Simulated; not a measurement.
```sh
dft run in.yaml --threads 2 --pin off --events-out ev --progress --plain --max-ram 4352MiB
```

```yaml
crystal:
  periodic: [false, false, false]
  atoms:
    - {symbol: B, position_ang: [-0.776782, 0.995414, -0.286692]}
    - {symbol: C, position_ang: [-0.068309, -0.316035, -0.148115]}
    - {symbol: C, position_ang: [0.216136, -1.731147, -0.363365]}
    - {symbol: N, position_ang: [0.965211, -0.972559, 0.436613]}
    - {symbol: H, position_ang: [-1.733555, 1.049495, -0.996599]}
    - {symbol: H, position_ang: [-0.373617, 1.949674, 0.310114]}
    - {symbol: H, position_ang: [1.770914, -0.974840, 1.048046]}
basis:
  gaussian: {orbitals: def2-TZVPP}
magnetization: {spin_polarized: true, initial_magnetization: 1}
hamiltonian: {xc: {name: wB97M-V}}
```

What structure does this define?

It has 7 atoms: 2 carbon, 3 hydrogen, 1 boron and 1 nitrogen (C2H3BN). The point group is Cs. It is an open-shell species. All atoms lie on one plane. Coordination, clear cases only: 1 B trigonal planar.

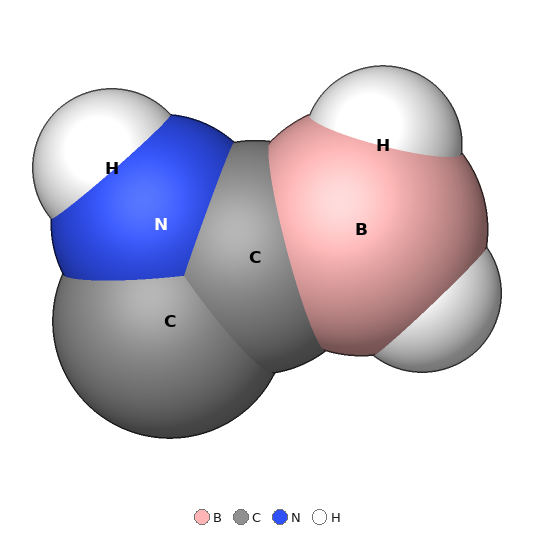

Cost: the wB97M-V/def2-TZVPP run behind this (7 atoms in its input) took 11 s of wall time on 2 threads of Arm Neoverse V2. The host was shared, and the program was a development build.
